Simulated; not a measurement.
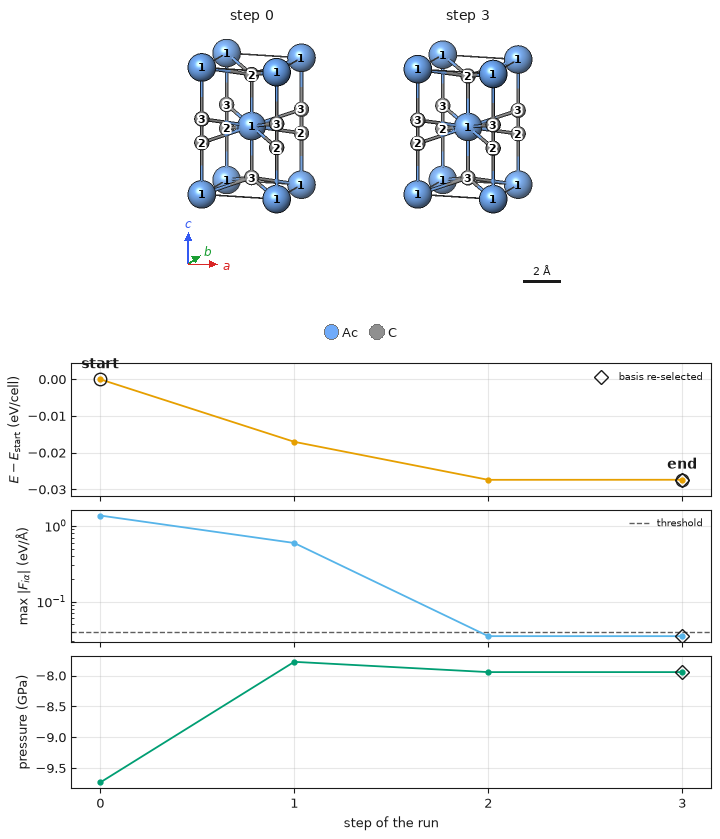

First and last geometry of a relaxation of crystalline AcC₂ (built on the CaC2 type) (coarse preliminary run), with the history of the run. Style: ball-and-stick. Shown: the conventional cell (2 times the calculation's cell), slightly off an axis. Lengths and directions refer to the drawn axes.

Theory: DFT PBE, scalar-relativistic, plane waves, PAW.

Input file:
```yaml
crystal:
  lattice:
    - [-2.1503184112, 2.1503184112, 3.5267433069]
    - [2.1503184112, -2.1503184112, 3.5267433069]
    - [2.1503184112, 2.1503184112, -3.5267433069]
  atoms:
    - { symbol: Ac, position: [0.0, 0.0, 0.0] }
    - { symbol: C, position: [0.406, 0.406, 0.0] }
    - { symbol: C, position: [0.594, 0.594, 0.0] }
basis:
  ecutwfc: 600
  ecutrho_ratio: 5
kpoints:
  mp_grid: { grid: [6, 6, 6] }
hamiltonian:
  xc: pbe
scf:
  occupations: { method: gaussian, width: 0.05 }
output:
  forces: true
  stress: true
  eigenvalues: true
relax:
  f_tol: 0.04
  max_steps: 40
  cell: { stress_tol: 0.4, fix: [volume] }
```

Command:
```bash
dft run input.yaml --threads 2 --pin off --max-ram 3072MiB --backend cpu --events-out ev --progress --plain --runs-dir out
```

### What do the curves and the structures tell?

It converged. The atoms keep their places relative to the cell (all moves are under 0.005 Å). The drawn cell changes at constant volume: a = b 4.301 → 4.331 Å (+0.7 %), c 7.053 → 6.956 Å (−1.4 %). Near-neighbour distances that change, for instance: Ac1–C2 2.864 → 2.828 Å, C2–C3 1.326 → 1.300 Å, Ac1–C2 (another image) 3.112 → 3.131 Å. The space group stays I4/mmm (No. 139). After 2 accepted moves (3 points after the start) the energy has fallen by 27.4 meV per cell of the calculation. Largest force component: 1.4 eV/Å at the start, 0.035 eV/Å at the end. The pressure goes from −9.73 to −7.94 GPa. The SCF was repeated once at an unchanged geometry on a basis and grid sized afresh for the cell, which shifted the energy by less than 0.05 meV per cell of the calculation at most. The run took 6.4 s on 2 threads of Intel(R) Xeon(R) 6975P-C (Granite Rapids), with other jobs on the host, peak memory 0.56 GiB.
